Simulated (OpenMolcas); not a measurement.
# C2H2O (oxirene), step by step

We compute the energy (HF/ANO-RCC-MB), then the energy (CASSCF(6,6)/ANO-RCC-VDZP), then the energy (CASPT2(6,6)/ANO-RCC-VDZP) of C2H2O (oxirene). 

Program for the calculation: OpenMolcas 26.06.

**1. The system as given**

C2H2O has 5 atoms, charge 0, and is taken as a singlet. SMILES: `C1=CO1`. The shape is that of a PBE0-D4/def2-TZVP optimisation.

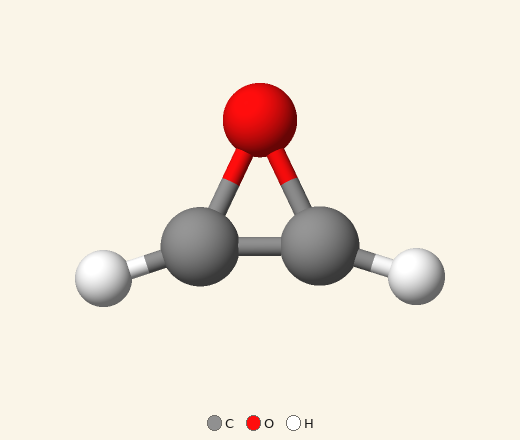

The structure, seen from a chosen angle (carbon grey, oxygen red, hydrogen white).

**2. The energy at HF/ANO-RCC-MB (DKH2) (run 1)**

step1.input reads:

```
&GATEWAY
Coord
5
bohr
C     -1.04089894    -0.34011291    -0.53231695
C      0.87019998     0.78206316     0.33686258
O      0.75812033    -1.96244279     0.86740319
H     -2.79520729    -0.70874178    -1.47347615
H      2.20782372     2.22919653     0.80150844
Basis=ANO-RCC-MB
Group=NoSym
&SEWARD
&SCF
PrOrbitals=0
```

Command:

```
$ export MOLCAS_MEM=1860
$ pymolcas step1.input > step1.log
```

Output:

```text
--- Start Module: gateway ---
[...]
--- Stop Module: gateway /rc=_RC_ALL_IS_WELL_ ---
--- Start Module: seward ---
[...]
      Basis functions           17
--- Stop Module: seward /rc=_RC_ALL_IS_WELL_ ---
[...]
--- Start Module: scf ---
[...]
       Convergence after   9 Iterations
[...]
::    Total SCF energy                               -151.4894650721
[...]
      Total spin, S                                     0.0000000000
[...]
      Total electronic charge=   22.000000
      Total            charge=   -0.000000
[...]
      Dipole Moment (debye):
      Origin of the operator (angstrom)=    0.1195   -0.3093    0.1367
                   X= -7.4885E-01               Y=  1.9387E+00               Z= -8.5677E-01           Total=  2.2479E+00
      Quadrupole Moment (debye*angstrom):
[...]
--- Stop Module: scf /rc=_RC_ALL_IS_WELL_ ---
[...]
```

Run time: 2.2 s. Hardware: 1 thread of Arm Neoverse V1, shared host; peak memory 0.37 GiB.

**3. A single-point energy at CASSCF(6,6)/ANO-RCC-VDZP (DKH2) (run 2)**

step2.inp reads:

```
&gateway
coord
5
bohr
C     -1.04089894    -0.34011291    -0.53231695
C      0.87019998     0.78206316     0.33686258
O      0.75812033    -1.96244279     0.86740319
H     -2.79520729    -0.70874178    -1.47347615
H      2.20782372     2.22919653     0.80150844
basis=ANO-RCC-MB
group=NoSym
&seward
&rasscf
fileorb=$CurrDir/step1.ScfOrb
spin=1
nactel=6 0 0
inactive=8
ras2=6
orblisting=Nothing
>>> COPY $Project.RunFile RUNFIL1
>>> COPY $Project.RasOrb INPORB
&gateway
coord
5
bohr
C     -1.04089894    -0.34011291    -0.53231695
C      0.87019998     0.78206316     0.33686258
O      0.75812033    -1.96244279     0.86740319
H     -2.79520729    -0.70874178    -1.47347615
H      2.20782372     2.22919653     0.80150844
basis=ANO-RCC-VDZP
group=NoSym
&seward
>>> COPY $Project.RunFile RUNFIL2
&expbas
&rasscf
fileorb=$Project.ExpOrb
spin=1
nactel=6 0 0
inactive=8
ras2=6
orblisting=Nothing
orbappear=Compact
```

Command:

```
$ export MOLCAS_MEM=1860
$ pymolcas step2.inp > step2.log
```

Output:

```text
--- Start Module: gateway ---
[...]
--- Stop Module: gateway /rc=_RC_ALL_IS_WELL_ ---
[...]
      Basis functions           17
[...]
      Number of active orbitals                  6
[...]
      Spin quantum number                      0.0
[...]
      Active orbitals                            6
[...]
      Number of CSFs                           175
[...]
      Number of root(s) required                 1
[...]
      Convergence after 11 iterations
[...]
      printout of CI-coefficients larger than  0.05 for root  1
      energy=    -151.602744
      conf/sym  111111     Coeff  Weight
             1  222000  -0.94873 0.90009
            11  220200   0.20412 0.04166
            20  2udu0d   0.06992 0.00489
            24  u2dud0   0.06692 0.00448
            31  202020   0.09141 0.00835
            39  ud20ud   0.11846 0.01403
[...]
      Natural orbitals and occupation numbers for root  1
      sym 1:   1.946595   1.948875   1.897837   0.101846   0.048048   0.056799
      ************************************************************************************************************************
      *                                                    Final results                                                     *
[...]
::    RASSCF root number  1 Total energy:   -151.60274416
[...]
      Basis functions           52
[...]
--- Start Module: expbas ---
[...]
--- Stop Module: expbas /rc=_RC_ALL_IS_WELL_ ---
--- Start Module: rasscf ---
[...]
      Convergence after 15 iterations
[...]
      Natural orbitals and occupation numbers for root  1
      sym 1:   1.956476   1.956140   1.913580   0.086278   0.040958   0.046569
      ************************************************************************************************************************
      *                                                    Final results                                                     *
[...]
::    RASSCF root number  1 Total energy:   -151.83025588
[...]
      Total electronic charge=   22.000000
      Total            charge=   -0.000000
[...]
      Dipole Moment (debye):
      Origin of the operator (angstrom)=    0.1195   -0.3093    0.1367
                   X= -8.5610E-01               Y=  2.2163E+00               Z= -9.7950E-01           Total=  2.5699E+00
      Quadrupole Moment (debye*angstrom):
[...]
--- Stop Module: rasscf /rc=_RC_ALL_IS_WELL_ ---
[...]
```

It took 8.1 s on 1 thread of Arm Neoverse V1, shared host; peak memory 0.39 GiB.

**4. The energy at CASPT2(6,6)/ANO-RCC-VDZP (DKH2, ipea shift 0.25 Eh, pt2 variant SS) (run 3)**

step3.inp reads:

```
* C2H2O CASPT2
>>> EXPORT MOLCAS_PRINT=2

&GATEWAY
 COORD
 5
 bohr
 C     -1.04089894    -0.34011291    -0.53231695
 C      0.87019998     0.78206316     0.33686258
 O      0.75812033    -1.96244279     0.86740319
 H     -2.79520729    -0.70874178    -1.47347615
 H      2.20782372     2.22919653     0.80150844
 BASIS=ANO-RCC-VDZP
 GROUP=NoSym

&SEWARD

&RASSCF
 FILEORB=$CurrDir/step2.RasOrb
 SPIN=1
 NACTEL=6 0 0
 INACTIVE=8
 RAS2=6
 ORBLISTING=Nothing
 ORBAPPEAR=Compact

&CASPT2
 IMAGINARY=0.2
```

Command:

```
$ export MOLCAS_MEM=1860
$ pymolcas step3.inp > step3.log
```

Output:

```text
--- Start Module: gateway ---
[...]
--- Stop Module: gateway /rc=_RC_ALL_IS_WELL_ ---
[...]
      Basis functions           52
[...]
--- Start Module: rasscf ---
[...]
      Number of active orbitals                  6
[...]
      Spin quantum number                      0.0
[...]
      Active orbitals                            6
[...]
      Number of CSFs                           175
[...]
      Number of root(s) required                 1
[...]
      Convergence after  4 iterations
[...]
      printout of CI-coefficients larger than  0.05 for root  1
      energy=    -151.830256
      conf/sym  111111     Coeff  Weight
             1  222000  -0.95681 0.91549
            11  220200   0.19250 0.03706
            20  2udu0d   0.05555 0.00309
            31  202020   0.09164 0.00840
            39  ud20ud   0.10584 0.01120
            46  022002   0.09838 0.00968
[...]
      Natural orbitals and occupation numbers for root  1
      sym 1:   1.956476   1.956140   1.913579   0.086278   0.040958   0.046569
      ************************************************************************************************************************
      *                                                    Final results                                                     *
[...]
::    RASSCF root number  1 Total energy:   -151.83025588
[...]
      Total electronic charge=   22.000000
      Total            charge=   -0.000000
[...]
      Dipole Moment (debye):
      Origin of the operator (angstrom)=    0.1195   -0.3093    0.1367
                   X= -8.5611E-01               Y=  2.2163E+00               Z= -9.7951E-01           Total=  2.5699E+00
      Quadrupole Moment (debye*angstrom):
[...]
--- Stop Module: rasscf /rc=_RC_ALL_IS_WELL_ ---
[...]
--- Start Module: caspt2 ---
[...]
      E2 (Variational):          -0.3459728850
      Total energy:            -152.1762287620
[...]
      Reference weight:           0.90213
[...]
::    CASPT2 Root  1     Total energy:   -152.17622876
[...]
--- Stop Module: caspt2 /rc=_RC_ALL_IS_WELL_ ---
[...]
```

Run time: 5.4 s. Hardware: 1 thread of Arm Neoverse V1, shared host; peak memory 0.39 GiB.

**5. Summary of results**

| quantity | value |
| --- | --- |
| run 1, HF/ANO-RCC-MB: total energy | -151.48947 Eh |
| run 1, HF/ANO-RCC-MB: dipole moment | 2.25 D |
| run 1, HF/ANO-RCC-MB: HOMO energy | -10.84 eV |
| run 1, HF/ANO-RCC-MB: LUMO energy | 3.94 eV |
| run 1, HF/ANO-RCC-MB: HOMO–LUMO gap | 14.79 eV |
| run 2, CASSCF(6,6)/ANO-RCC-VDZP: total energy | -151.83026 Eh |
| run 2, CASSCF(6,6)/ANO-RCC-VDZP: dipole moment (CASSCF density) | 2.57 D |
| run 3, CASPT2(6,6)/ANO-RCC-VDZP: total energy | -152.17623 Eh |
| run 3, CASPT2(6,6)/ANO-RCC-VDZP: dipole moment (CASSCF density) | 2.57 D |

**Reading.** Mulliken charges (run 1, HF/ANO-RCC-MB) run from -0.36 on O3 to +0.23 on H4; they depend strongly on the basis.
